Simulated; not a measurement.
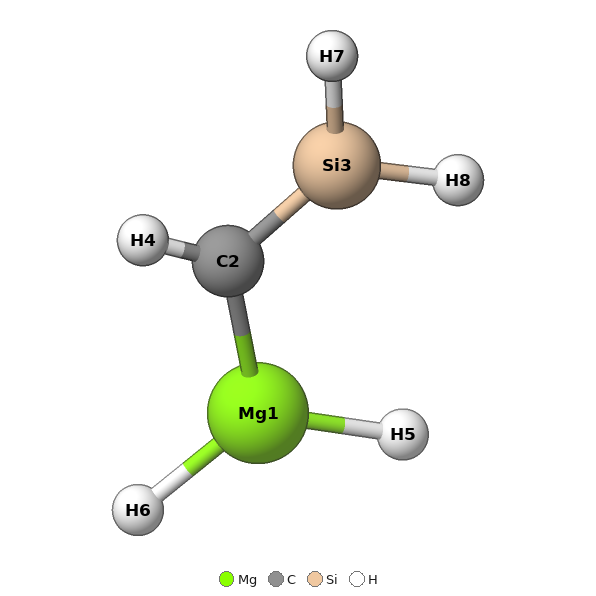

Atoms carry their numbers in the input. State: charge −1, singlet. The computed structure is the end point of a PBE0-D4/def2-TZVPD optimisation. No frequency run is at hand to confirm it as a minimum.

What are the angles C2–Mg1–H5, C2–Mg1–H6, H5–Mg1–H6, Mg1–C2–Si3, Mg1–C2–H4, Si3–C2–H4, C2–Si3–H7, C2–Si3–H8, H7–Si3–H8?

```
     angle  degrees
 C2–Mg1–H5    117.2
 C2–Mg1–H6    118.6
 H5–Mg1–H6    124.2
Mg1–C2–Si3    121.7
 Mg1–C2–H4    122.8
 Si3–C2–H4    115.5
 C2–Si3–H7    128.9
 C2–Si3–H8    122.8
 H7–Si3–H8    108.3
```

Run time: the PBE0-D4/def2-TZVPD run behind this (8 atoms in its input) needed 35 s of wall time on 2 threads of Arm Neoverse V2. The host was shared with other jobs. The program was a development build.
